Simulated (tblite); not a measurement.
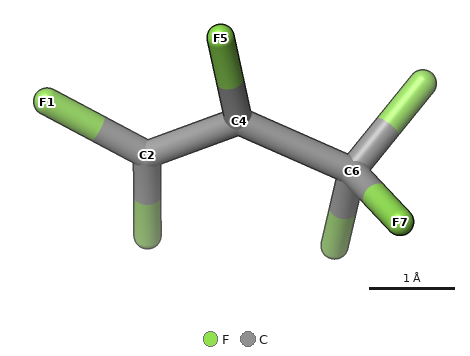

**Figure 1.** The structure as given in the input (stick view, seen at a tilt; atoms are numbered from 1 in the order of the input). Bond lengths as drawn: C–C 1.34 to 1.49 Å and C–F 1.33 to 1.40 Å.

## C3F6: geometry relaxation (part 1 of 2)

C3F6 (hexafluoropropylene), computed with GFN2-xTB geometry optimisation, gas phase (tblite 0.8.0).

## Input
```
{"job": {"kind": "relax", "xc": "GFN2-xTB", "basis": "xTB"}, "charge": 0, "multiplicity": 1}
F      2.423400    -0.334800     0.745800
C      1.298800     0.271800     0.218400
F      1.367500     1.516500    -0.251200
C      0.178000    -0.455100     0.234800
F      0.299500    -1.719000     0.796800
C     -1.113600     0.065800    -0.287200
F     -2.115800     0.136500     0.618700
F     -0.788600     1.320900    -0.820900
F     -1.522100    -0.790600    -1.305500
```

The first line tells a small driver script what to run in tblite; the rest is the geometry in Å.

Machine: 1 CPU thread, shared host.

Command:
```bash
OMP_NUM_THREADS=1 python <driver script> task.json out
```

## What the program printed
```
step      E/eV     max force
  0    -945.46326    2.706
  1    -945.80739    1.774
  2    -945.96238    1.222
  3    -946.01542    0.889
  4    -946.05245    0.672
  5    -946.07512    0.620
  6    -946.09363    0.295
  7    -946.09876    0.265
  8    -946.10615    0.281
  9    -946.11126    0.274
 10    -946.11443    0.144
 11    -946.11597    0.124
 12    -946.11734    0.129
 13    -946.11860    0.147
 14    -946.11933    0.081
 15    -946.11964    0.051
 16    -946.11987    0.051
 17    -946.12012    0.055
 18    -946.12037    0.056
 19    -946.12061    0.058
 20    -946.12087    0.047
 21    -946.12109    0.056
 22    -946.12122    0.036
 23    -946.12125    0.015
 24    -946.12127    0.013
 25    -946.12128    0.014
 26    -946.12129    0.012
 27    -946.12129    0.006
```

## Trajectory as extended XYZ (Å, eV, eV/Å), 28 frames, from step=0 to step=27
```
9
Properties=species:S:1:pos:R:3:forces:R:3 step=0 energy=-945.46326
F     2.4234   -0.3348    0.7458   -1.4040   1.7880  -1.1220
C     1.2988    0.2718    0.2184    1.1470  -0.4540   0.5700
F     1.3675    1.5165   -0.2512    1.1690  -1.3830   0.8200
C     0.1780   -0.4551    0.2348    0.9280  -1.2140   1.2520
F     0.2995   -1.7190    0.7968   -0.6830   1.5450  -0.8510
C    -1.1136    0.0658   -0.2872   -0.3180  -0.2110  -1.0800
F    -2.1158    0.1365    0.6187    0.9950   0.2810  -1.1670
F    -0.7886    1.3209   -0.8209   -1.8780  -1.8730   0.5340
F    -1.5221   -0.7906   -1.3055    0.0440   1.5180   1.0440
9
Properties=species:S:1:pos:R:3:forces:R:3 step=1 energy=-945.80739
F     2.4033   -0.3092    0.7297    0.0580   1.0690  -0.4500
C     1.3152    0.2653    0.2265   -0.4670  -0.6910   0.2580
F     1.3842    1.4967   -0.2395    0.9820  -0.6810   0.4960
C     0.1912   -0.4724    0.2527    0.4470   0.6230   0.2270
F     0.2898   -1.6969    0.7846   -0.5110   0.1080  -0.1950
C    -1.1182    0.0628   -0.3026    0.6450  -0.4350  -0.2200
F    -2.1016    0.1405    0.6021    0.4300   0.2570  -0.6150
F    -0.8154    1.2941   -0.8132   -1.3910  -1.0810   0.2090
F    -1.5214   -0.7690   -1.2906   -0.1920   0.8310   0.2900
9
Properties=species:S:1:pos:R:3:forces:R:3 step=2 energy=-945.96238
F     2.3970   -0.2748    0.7132    1.1300   0.2720   0.1600
C     1.3107    0.2469    0.2356    0.2090   0.6340  -0.1350
F     1.4133    1.4735   -0.2236    0.5740  -0.2250   0.2160
C     0.2066   -0.4647    0.2648   -1.2110   0.0440  -0.1580
F     0.2742   -1.6859    0.7754   -0.3800  -0.5250   0.1190
C    -1.1050    0.0516   -0.3136    0.6340  -0.3610   0.6050
F    -2.0862    0.1479    0.5815    0.0000   0.0840   0.0460
F    -0.8578    1.2589   -0.8055   -0.6160   0.2460  -0.3030
F    -1.5256   -0.7415   -1.2782   -0.3400  -0.1690  -0.5490
9
Properties=species:S:1:pos:R:3:forces:R:3 step=3 energy=-946.01542
F     2.4100   -0.2624    0.7110    0.8560   0.1990   0.1310
C     1.3145    0.2521    0.2360   -0.4190  -0.3460   0.0990
F     1.4282    1.4642   -0.2165    0.4670   0.3090  -0.0170
C     0.1933   -0.4644    0.2664    0.1840   0.3160  -0.0010
F     0.2651   -1.6893    0.7743   -0.3720  -0.4390   0.0960
C    -1.0941    0.0442   -0.3084   -0.0590  -0.1390   0.2140
F    -2.0821    0.1508    0.5769   -0.0880  -0.0070   0.2050
F    -0.8766    1.2537   -0.8077   -0.3350   0.3370  -0.2920
F    -1.5312   -0.7370   -1.2824   -0.2340  -0.2300  -0.4360
9
Properties=species:S:1:pos:R:3:forces:R:3 step=4 energy=-946.05245
F     2.4328   -0.2479    0.7105    0.1850   0.2270  -0.0320
C     1.3110    0.2481    0.2392    0.4880  -0.0970   0.1980
F     1.4485    1.4625   -0.2113    0.2130   0.1230   0.0010
C     0.1901   -0.4606    0.2696    0.2710  -0.2450   0.1560
F     0.2510   -1.6975    0.7741   -0.3380  -0.0880  -0.0210
C    -1.0895    0.0367   -0.3027   -0.5560   0.1970  -0.3220
F    -2.0798    0.1529    0.5764   -0.0920  -0.1190   0.2620
F    -0.8977    1.2543   -0.8141   -0.1390   0.1320  -0.1590
F    -1.5391   -0.7364   -1.2921   -0.0320  -0.1310  -0.0840
9
Properties=species:S:1:pos:R:3:forces:R:3 step=5 energy=-946.07512
F     2.4494   -0.2343    0.7091    0.0910   0.0970   0.0100
C     1.3183    0.2451    0.2444    0.3510  -0.0740   0.1370
F     1.4651    1.4617   -0.2072    0.0420   0.0240   0.0050
C     0.1909   -0.4622    0.2740    0.3540  -0.1140   0.0460
F     0.2364   -1.7038    0.7735   -0.2830   0.0320  -0.0470
C    -1.0945    0.0350   -0.3049   -0.4490   0.2470  -0.3490
F    -2.0794    0.1524    0.5797   -0.0910  -0.1700   0.2250
F    -0.9144    1.2553   -0.8202   -0.0440   0.0500  -0.0990
F    -1.5446   -0.7372   -1.2987    0.0280  -0.0920   0.0720
9
Properties=species:S:1:pos:R:3:forces:R:3 step=6 energy=-946.09363
F     2.4714   -0.2192    0.7091    0.0160  -0.0390   0.0610
C     1.3305    0.2416    0.2514    0.1890  -0.0620   0.0690
F     1.4828    1.4605   -0.2025   -0.1120  -0.0530   0.0040
C     0.1970   -0.4635    0.2774    0.1390   0.0370  -0.1360
F     0.2152   -1.7106    0.7723   -0.1940   0.2030  -0.0910
C    -1.1055    0.0376   -0.3124   -0.0570   0.1350  -0.1060
F    -2.0812    0.1482    0.5877   -0.0060  -0.1850   0.0650
F    -0.9330    1.2577   -0.8289   -0.0200   0.0000  -0.0510
F    -1.5501   -0.7404   -1.3045    0.0450  -0.0360   0.1870
9
Properties=species:S:1:pos:R:3:forces:R:3 step=7 energy=-946.09876
F     2.4784   -0.2159    0.7104    0.0410  -0.0800   0.0850
C     1.3367    0.2397    0.2545    0.0620  -0.0310   0.0180
F     1.4859    1.4596   -0.2013   -0.1190  -0.0680   0.0070
C     0.2004   -0.4629    0.2757    0.0540   0.1040  -0.1710
F     0.2061   -1.7094    0.7706   -0.1610   0.1920  -0.0850
C    -1.1090    0.0403   -0.3155    0.0870   0.0630   0.0200
F    -2.0819    0.1439    0.5911    0.0460  -0.1580   0.0010
F    -0.9384    1.2589   -0.8325   -0.0410   0.0100  -0.0420
F    -1.5511   -0.7422   -1.3034    0.0310  -0.0320   0.1660
9
Properties=species:S:1:pos:R:3:forces:R:3 step=8 energy=-946.10615
F     2.4896   -0.2132    0.7144    0.0380  -0.1080   0.0960
C     1.3468    0.2362    0.2591   -0.0670   0.0130  -0.0410
F     1.4877    1.4569   -0.1994   -0.0790  -0.0410   0.0010
C     0.2063   -0.4596    0.2694   -0.0710   0.1420  -0.1580
F     0.1892   -1.7035    0.7661   -0.1070   0.1220  -0.0590
C    -1.1118    0.0455   -0.3190    0.2340  -0.0360   0.1510
F    -2.0814    0.1342    0.5958    0.1210  -0.0880  -0.0580
F    -0.9473    1.2612   -0.8386   -0.0820   0.0360  -0.0240
F    -1.5518   -0.7457   -1.2982    0.0130  -0.0390   0.0920
9
Properties=species:S:1:pos:R:3:forces:R:3 step=9 energy=-946.11126
F     2.4975   -0.2133    0.7190   -0.0060  -0.0990   0.0780
C     1.3542    0.2336    0.2621   -0.1060   0.0420  -0.0650
F     1.4871    1.4542   -0.1981   -0.0150   0.0060  -0.0090
C     0.2103   -0.4551    0.2618   -0.1030   0.1090  -0.0860
F     0.1742   -1.6958    0.7614   -0.0650   0.0360  -0.0300
C    -1.1105    0.0492   -0.3197    0.2270  -0.0670   0.1390
F    -2.0787    0.1248    0.5985    0.1550  -0.0220  -0.0460
F    -0.9553    1.2633   -0.8435   -0.1020   0.0440  -0.0020
F    -1.5518   -0.7491   -1.2918    0.0160  -0.0480   0.0210
9
Properties=species:S:1:pos:R:3:forces:R:3 step=10 energy=-946.11443
F     2.5008   -0.2153    0.7232   -0.0650  -0.0660   0.0460
C     1.3579    0.2324    0.2631   -0.0710   0.0470  -0.0560
F     1.4858    1.4526   -0.1976    0.0410   0.0470  -0.0180
C     0.2119   -0.4508    0.2556   -0.0590   0.0390  -0.0020
F     0.1635   -1.6893    0.7574   -0.0360  -0.0290  -0.0080
C    -1.1063    0.0511   -0.3188    0.1090  -0.0400   0.0370
F    -2.0738    0.1181    0.5995    0.1420   0.0190   0.0130
F    -0.9619    1.2651   -0.8463   -0.0940   0.0350   0.0130
F    -1.5508   -0.7519   -1.2864    0.0340  -0.0520  -0.0260
9
Properties=species:S:1:pos:R:3:forces:R:3 step=11 energy=-946.11597
F     2.4999   -0.2177    0.7256   -0.0950  -0.0360   0.0230
C     1.3582    0.2327    0.2624   -0.0220   0.0370  -0.0330
F     1.4855    1.4528   -0.1978    0.0630   0.0540  -0.0190
C     0.2118   -0.4486    0.2531   -0.0030  -0.0120   0.0380
F     0.1588   -1.6866    0.7555   -0.0210  -0.0420  -0.0020
C    -1.1026    0.0513   -0.3181   -0.0020  -0.0040  -0.0470
F    -2.0690    0.1157    0.6000    0.1040   0.0260   0.0620
F    -0.9660    1.2661   -0.8469   -0.0720   0.0220   0.0130
F    -1.5495   -0.7538   -1.2842    0.0480  -0.0440  -0.0360
9
Properties=species:S:1:pos:R:3:forces:R:3 step=12 energy=-946.11734
F     2.4972   -0.2203    0.7281   -0.1000  -0.0090   0.0080
C     1.3577    0.2338    0.2611    0.0200   0.0180  -0.0060
F     1.4867    1.4539   -0.1983    0.0680   0.0380  -0.0150
C     0.2116   -0.4469    0.2518    0.0400  -0.0430   0.0460
F     0.1547   -1.6853    0.7539   -0.0030  -0.0260  -0.0040
C    -1.0995    0.0512   -0.3184   -0.0860   0.0230  -0.0940
F    -2.0629    0.1144    0.6016    0.0530   0.0190   0.0920
F    -0.9709    1.2674   -0.8471   -0.0440   0.0050   0.0030
F    -1.5474   -0.7562   -1.2831    0.0520  -0.0260  -0.0310
9
Properties=species:S:1:pos:R:3:forces:R:3 step=13 energy=-946.11860
F     2.4935   -0.2229    0.7309   -0.0730   0.0100   0.0050
C     1.3574    0.2352    0.2597    0.0350  -0.0030   0.0150
F     1.4897    1.4556   -0.1990    0.0580   0.0070  -0.0080
C     0.2117   -0.4456    0.2511    0.0470  -0.0410   0.0200
F     0.1500   -1.6847    0.7522    0.0210   0.0060  -0.0090
C    -1.0976    0.0514   -0.3200   -0.1150   0.0320  -0.0850
F    -2.0558    0.1134    0.6051    0.0010   0.0040   0.0900
F    -0.9772    1.2688   -0.8475   -0.0160  -0.0130  -0.0110
F    -1.5446   -0.7592   -1.2830    0.0410  -0.0010  -0.0180
9
Properties=species:S:1:pos:R:3:forces:R:3 step=14 energy=-946.11933
F     2.4910   -0.2242    0.7331   -0.0310   0.0080   0.0150
C     1.3578    0.2361    0.2592    0.0170  -0.0100   0.0190
F     1.4932    1.4567   -0.1994    0.0420  -0.0180  -0.0030
C     0.2123   -0.4450    0.2507    0.0190  -0.0120  -0.0180
F     0.1467   -1.6845    0.7510    0.0390   0.0260  -0.0120
C    -1.0980    0.0518   -0.3220   -0.0740   0.0180  -0.0280
F    -2.0511    0.1126    0.6090   -0.0230  -0.0080   0.0560
F    -0.9824    1.2698   -0.8484   -0.0050  -0.0190  -0.0200
F    -1.5424   -0.7614   -1.2835    0.0160   0.0140  -0.0080
9
Properties=species:S:1:pos:R:3:forces:R:3 step=15 energy=-946.11964
F     2.4901   -0.2244    0.7344   -0.0040  -0.0030   0.0250
C     1.3582    0.2363    0.2593   -0.0040  -0.0050   0.0110
F     1.4957    1.4568   -0.1995    0.0320  -0.0230  -0.0030
C     0.2126   -0.4447    0.2500   -0.0070   0.0140  -0.0370
F     0.1456   -1.6840    0.7502    0.0430   0.0260  -0.0100
C    -1.0993    0.0522   -0.3231   -0.0240   0.0010   0.0160
F    -2.0496    0.1120    0.6116   -0.0220  -0.0110   0.0220
F    -0.9850    1.2700   -0.8494   -0.0070  -0.0150  -0.0200
F    -1.5413   -0.7621   -1.2840   -0.0060   0.0160  -0.0040
9
Properties=species:S:1:pos:R:3:forces:R:3 step=16 energy=-946.11987
F     2.4895   -0.2246    0.7358    0.0090  -0.0140   0.0320
C     1.3585    0.2363    0.2597   -0.0140   0.0020   0.0030
F     1.4979    1.4564   -0.1996    0.0240  -0.0170  -0.0050
C     0.2128   -0.4443    0.2488   -0.0200   0.0270  -0.0380
F     0.1458   -1.6833    0.7496    0.0400   0.0170  -0.0080
C    -1.1007    0.0525   -0.3235    0.0140  -0.0100   0.0370
F    -2.0491    0.1114    0.6138   -0.0150  -0.0110  -0.0060
F    -0.9868    1.2698   -0.8504   -0.0130  -0.0070  -0.0140
F    -1.5409   -0.7622   -1.2844   -0.0250   0.0120   0.0000
```

Time and hardware: the GFN2-xTB geometry optimisation behind this (9 atoms in its input) took 0.09 s on one thread of Arm Neoverse V2. The machine was shared, so the time is rough.
